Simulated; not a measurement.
# Molecular dynamics, with input and output: CH₂NOSn (part 2 of 2)

The same run, continued: CH₂NOSn, multiplicity 2, SMILES O=C=[N][SnH2]; UKS PBE/def2-SVP. The geometry comes from this level: PBE0-D4/def2-TZVP.

Geometry of the input (Å):
```
O  1.5703  -2.1298  1.2274
C  1.0694  -1.2013  0.7247
N  0.6086  -0.2173  0.2157
Sn -1.0685  0.5264  -0.6496
H  -0.4746  1.2991  -2.0671
H  -1.6631  1.6590  0.5026
```

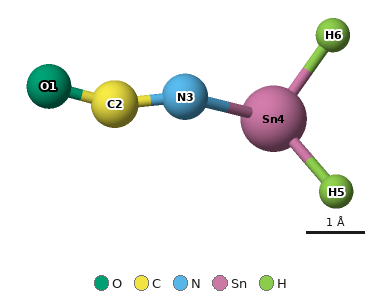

Fig. 1: The geometry at step 20 of the log (ball-and-stick view, seen at a tilt; atoms are numbered from 1 in the order of the input).

### Trajectory as extended XYZ, continued
```
6
Properties=species:S:1:pos:R:3:forces:R:3 step=10 time_fs=5.0 energy=-10428.40446 temperature=682.4
O     1.6137   -2.1067    1.2908    0.3100  -0.3656  -0.5456
C     1.1207   -1.2263    0.6686   -0.2091   0.1398   1.3196
N     0.5953   -0.2064    0.2649    0.2739   0.1179  -0.5327
Sn   -1.0747    0.5239   -0.6563   -0.4598  -0.7803  -0.2215
H    -0.5829    1.2885   -2.0770    0.3630   0.2893  -0.7050
H    -1.6817    1.7055    0.3697   -0.2780   0.5989   0.6852
6
Properties=species:S:1:pos:R:3:forces:R:3 step=11 time_fs=5.5 energy=-10428.40063 temperature=698.3
O     1.6189   -2.1041    1.2967    0.2324  -0.2249  -0.7106
C     1.1251   -1.2282    0.6639   -0.2347   0.1882   1.4565
N     0.5939   -0.2048    0.2690    0.3688  -0.0519  -0.5066
Sn   -1.0750    0.5241   -0.6572   -0.5011  -0.6659  -0.1861
H    -0.5907    1.2870   -2.0869    0.3521   0.2554  -0.6536
H    -1.6879    1.7219    0.3626   -0.2176   0.4991   0.6004
6
Properties=species:S:1:pos:R:3:forces:R:3 step=12 time_fs=6.0 energy=-10428.39775 temperature=713.7
O     1.6242   -2.1016    1.3024    0.1736  -0.1219  -0.8494
C     1.1295   -1.2308    0.6597   -0.2932   0.2995   1.5570
N     0.5922   -0.2036    0.2732    0.4776  -0.2454  -0.4695
Sn   -1.0752    0.5242   -0.6582   -0.5370  -0.5129  -0.1847
H    -0.5961    1.2879   -2.0994    0.3264   0.1998  -0.5559
H    -1.6958    1.7395    0.3564   -0.1473   0.3809   0.5025
6
Properties=species:S:1:pos:R:3:forces:R:3 step=13 time_fs=6.5 energy=-10428.39113 temperature=718.3
O     1.6297   -2.0990    1.3079    0.1313  -0.0523  -0.9663
C     1.1337   -1.2340    0.6556   -0.3907   0.4841   1.6222
N     0.5900   -0.2028    0.2771    0.6173  -0.4818  -0.4147
Sn   -1.0754    0.5242   -0.6591   -0.5807  -0.3350  -0.2038
H    -0.6014    1.2920   -2.1126    0.2952   0.1340  -0.4370
H    -1.7046    1.7576    0.3514   -0.0723   0.2511   0.3996
6
Properties=species:S:1:pos:R:3:forces:R:3 step=14 time_fs=7.0 energy=-10428.37849 temperature=734.8
O     1.6353   -2.0964    1.3133    0.0882   0.0168  -1.0853
C     1.1379   -1.2374    0.6513   -0.4994   0.6889   1.6853
N     0.5874   -0.2018    0.2813    0.7746  -0.7426  -0.3538
Sn   -1.0756    0.5242   -0.6600   -0.6170  -0.1529  -0.2512
H    -0.6061    1.2982   -2.1268    0.2590   0.0591  -0.3023
H    -1.7103    1.7755    0.3477   -0.0052   0.1307   0.3073
6
Properties=species:S:1:pos:R:3:forces:R:3 step=15 time_fs=7.5 energy=-10428.36027 temperature=690.0
O     1.6409   -2.0933    1.3187    0.0295   0.1089  -1.2236
C     1.1420   -1.2401    0.6470   -0.5727   0.8348   1.7848
N     0.5850   -0.2003    0.2853    0.9137  -0.9721  -0.3087
Sn   -1.0759    0.5240   -0.6609   -0.6380   0.0213  -0.3262
H    -0.6088    1.3051   -2.1418    0.2182  -0.0213  -0.1576
H    -1.7133    1.7922    0.3444    0.0494   0.0285   0.2313
6
Properties=species:S:1:pos:R:3:forces:R:3 step=16 time_fs=8.0 energy=-10428.33785 temperature=648.0
O     1.6465   -2.0901    1.3240   -0.0467   0.2274  -1.3831
C     1.1457   -1.2418    0.6428   -0.5897   0.8844   1.9331
N     0.5832   -0.1988    0.2894    1.0098  -1.1328  -0.2917
Sn   -1.0762    0.5236   -0.6617   -0.6502   0.1924  -0.4058
H    -0.6089    1.3124   -2.1567    0.1759  -0.1013  -0.0128
H    -1.7169    1.8084    0.3411    0.1009  -0.0701   0.1604
6
Properties=species:S:1:pos:R:3:forces:R:3 step=17 time_fs=8.5 energy=-10428.31168 temperature=645.2
O     1.6521   -2.0872    1.3287   -0.1249   0.3462  -1.5422
C     1.1494   -1.2432    0.6390   -0.5821   0.8925   2.0951
N     0.5820   -0.1974    0.2940    1.0712  -1.2473  -0.2954
Sn   -1.0766    0.5233   -0.6626   -0.6430   0.3428  -0.4937
H    -0.6085    1.3197   -2.1727    0.1338  -0.1808   0.1328
H    -1.7213    1.8232    0.3367    0.1450  -0.1534   0.1033
6
Properties=species:S:1:pos:R:3:forces:R:3 step=18 time_fs=9.0 energy=-10428.28284 temperature=603.4
O     1.6579   -2.0842    1.3331   -0.1880   0.4346  -1.6738
C     1.1531   -1.2447    0.6359   -0.5907   0.9344   2.2250
N     0.5811   -0.1961    0.2986    1.1281  -1.3626  -0.2980
Sn   -1.0771    0.5230   -0.6636   -0.6286   0.4757  -0.5754
H    -0.6078    1.3271   -2.1886    0.0950  -0.2543   0.2681
H    -1.7257    1.8368    0.3323    0.1842  -0.2278   0.0541
6
Properties=species:S:1:pos:R:3:forces:R:3 step=19 time_fs=9.5 energy=-10428.25372 temperature=530.2
O     1.6637   -2.0809    1.3371   -0.2409   0.5008  -1.7825
C     1.1564   -1.2457    0.6335   -0.5914   0.9676   2.3385
N     0.5803   -0.1950    0.3030    1.1663  -1.4486  -0.3083
Sn   -1.0775    0.5227   -0.6647   -0.6213   0.6034  -0.6287
H    -0.6066    1.3349   -2.2021    0.0635  -0.3161   0.3790
H    -1.7301    1.8503    0.3293    0.2238  -0.3071   0.0021
6
Properties=species:S:1:pos:R:3:forces:R:3 step=20 time_fs=10.0 energy=-10428.22610 temperature=436.0
O     1.6692   -2.0774    1.3407   -0.2696   0.5256  -1.8505
C     1.1593   -1.2464    0.6322   -0.5946   1.0035   2.4185
N     0.5797   -0.1944    0.3071    1.1800  -1.4947  -0.3280
Sn   -1.0778    0.5224   -0.6656   -0.6164   0.7236  -0.6655
H    -0.6052    1.3427   -2.2142    0.0365  -0.3703   0.4754
H    -1.7354    1.8638    0.3273    0.2641  -0.3877  -0.0498
6
Properties=species:S:1:pos:R:3:forces:R:3 step=21 time_fs=10.5 energy=-10428.19973 temperature=393.0
O     1.6743   -2.0736    1.3439   -0.2652   0.4932  -1.8657
C     1.1620   -1.2475    0.6316   -0.6328   1.1012   2.4388
N     0.5794   -0.1942    0.3107    1.1921  -1.5443  -0.3426
Sn   -1.0783    0.5224   -0.6661   -0.6093   0.8347  -0.6909
H    -0.6029    1.3496   -2.2256    0.0108  -0.4177   0.5628
H    -1.7410    1.8770    0.3268    0.3044  -0.4671  -0.1024
6
Properties=species:S:1:pos:R:3:forces:R:3 step=22 time_fs=11.0 energy=-10428.17509 temperature=339.3
O     1.6792   -2.0698    1.3464   -0.2390   0.4292  -1.8490
C     1.1648   -1.2483    0.6315   -0.6862   1.2157   2.4288
N     0.5793   -0.1942    0.3139    1.1943  -1.5789  -0.3614
Sn   -1.0789    0.5223   -0.6667   -0.5969   0.9316  -0.7051
H    -0.6005    1.3557   -2.2360   -0.0119  -0.4582   0.6374
H    -1.7452    1.8895    0.3273    0.3397  -0.5393  -0.1507
6
Properties=species:S:1:pos:R:3:forces:R:3 step=23 time_fs=11.5 energy=-10428.15393 temperature=308.1
O     1.6838   -2.0659    1.3482   -0.1966   0.3453  -1.8079
C     1.1677   -1.2487    0.6315   -0.7469   1.3292   2.3962
N     0.5793   -0.1944    0.3166    1.1861  -1.5931  -0.3830
Sn   -1.0797    0.5222   -0.6673   -0.5775   1.0075  -0.7181
H    -0.5980    1.3615   -2.2449   -0.0319  -0.4929   0.7000
H    -1.7489    1.8998    0.3276    0.3669  -0.5961  -0.1873
6
Properties=species:S:1:pos:R:3:forces:R:3 step=24 time_fs=12.0 energy=-10428.13782 temperature=303.8
O     1.6887   -2.0619    1.3490   -0.1331   0.2325  -1.7329
C     1.1707   -1.2488    0.6318   -0.8282   1.4664   2.3258
N     0.5794   -0.1948    0.3189    1.1749  -1.6012  -0.4013
Sn   -1.0805    0.5222   -0.6680   -0.5523   1.0610  -0.7257
H    -0.5943    1.3656   -2.2524   -0.0501  -0.5189   0.7501
H    -1.7528    1.9077    0.3276    0.3888  -0.6396  -0.2160
6
Properties=species:S:1:pos:R:3:forces:R:3 step=25 time_fs=12.5 energy=-10428.12995 temperature=280.2
O     1.6937   -2.0581    1.3488   -0.0467   0.0895  -1.6247
C     1.1740   -1.2487    0.6325   -0.9193   1.6052   2.2272
N     0.5795   -0.1957    0.3212    1.1461  -1.5798  -0.4273
Sn   -1.0812    0.5223   -0.6688   -0.5208   1.0847  -0.7181
H    -0.5898    1.3667   -2.2570   -0.0627  -0.5317   0.7778
H    -1.7558    1.9134    0.3269    0.4034  -0.6679  -0.2349
6
Properties=species:S:1:pos:R:3:forces:R:3 step=26 time_fs=13.0 energy=-10428.12991 temperature=259.3
O     1.6983   -2.0541    1.3478    0.0575  -0.0779  -1.4935
C     1.1769   -1.2483    0.6333   -0.9916   1.7045   2.1254
N     0.5796   -0.1974    0.3234    1.0763  -1.4935  -0.4776
Sn   -1.0820    0.5223   -0.6695   -0.4820   1.0809  -0.7019
H    -0.5867    1.3652   -2.2600   -0.0695  -0.5352   0.7906
H    -1.7567    1.9163    0.3259    0.4093  -0.6788  -0.2430
6
Properties=species:S:1:pos:R:3:forces:R:3 step=27 time_fs=13.5 energy=-10428.13499 temperature=279.6
O     1.7028   -2.0501    1.3464    0.1741  -0.2585  -1.3459
C     1.1797   -1.2474    0.6343   -1.0551   1.7777   2.0164
N     0.5796   -0.1996    0.3255    0.9856  -1.3681  -0.5380
Sn   -1.0825    0.5223   -0.6704   -0.4367   1.0558  -0.6966
H    -0.5849    1.3634   -2.2630   -0.0739  -0.5373   0.8014
H    -1.7562    1.9158    0.3238    0.4059  -0.6696  -0.2373
6
Properties=species:S:1:pos:R:3:forces:R:3 step=28 time_fs=14.0 energy=-10428.14659 temperature=299.2
O     1.7074   -2.0463    1.3448    0.2925  -0.4353  -1.1927
C     1.1826   -1.2460    0.6361   -1.1203   1.8434   1.8960
N     0.5794   -0.2019    0.3276    0.8964  -1.2400  -0.5915
Sn   -1.0829    0.5222   -0.6713   -0.3872   1.0076  -0.6925
H    -0.5826    1.3615   -2.2628   -0.0740  -0.5340   0.7962
H    -1.7549    1.9126    0.3194    0.3926  -0.6417  -0.2155
6
Properties=species:S:1:pos:R:3:forces:R:3 step=29 time_fs=14.5 energy=-10428.16387 temperature=296.3
O     1.7118   -2.0429    1.3432    0.4055  -0.5991  -1.0453
C     1.1851   -1.2442    0.6384   -1.1513   1.8470   1.7927
N     0.5793   -0.2047    0.3294    0.7748  -1.0633  -0.6595
Sn   -1.0834    0.5221   -0.6724   -0.3288   0.9439  -0.6813
H    -0.5801    1.3601   -2.2598   -0.0708  -0.5268   0.7774
H    -1.7516    1.9076    0.3148    0.3705  -0.6017  -0.1840
6
Properties=species:S:1:pos:R:3:forces:R:3 step=30 time_fs=15.0 energy=-10428.18440 temperature=344.8
O     1.7158   -2.0396    1.3414    0.5170  -0.7582  -0.8996
C     1.1872   -1.2420    0.6409   -1.1398   1.7799   1.7104
N     0.5793   -0.2083    0.3310    0.6084  -0.8207  -0.7516
Sn   -1.0839    0.5220   -0.6735   -0.2609   0.8662  -0.6663
H    -0.5783    1.3583   -2.2563   -0.0658  -0.5170   0.7545
H    -1.7458    1.9007    0.3117    0.3411  -0.5502  -0.1474
```

### Summary

| quantity | value |
| --- | --- |
| outcome | finished |
| mean temperature over the second half | 416 K |
| trajectory | 30 steps, 15 fs |
| ensemble | nvt_langevin |
| temperature in the input | 1000 K |
| time step | 0.5 fs |
| potential energy (last step) | −10428.1844 eV |
| ⟨S²⟩ (last step) | 0.751 |
| SCF solution under orbital rotations (last step) | stable |
| largest force (length of the vector) (last step) | 2.719 eV/Å |
| dipole moment (last step) | 2.62 D |
| wall time | 17 s (CPU time 57 s) |
| peak memory | 0.19 GiB |

### Notes

So short a trajectory is not equilibrated. The logged temperature at the start can lie below the typed one, since it is counted over all degrees of freedom. The mean temperature stays far from the 1000 K of the thermostat over the second half: the run isn't equilibrated.

Hardware: 4 threads of Intel Xeon Platinum 8581C. The host was shared, and the program was a development build.
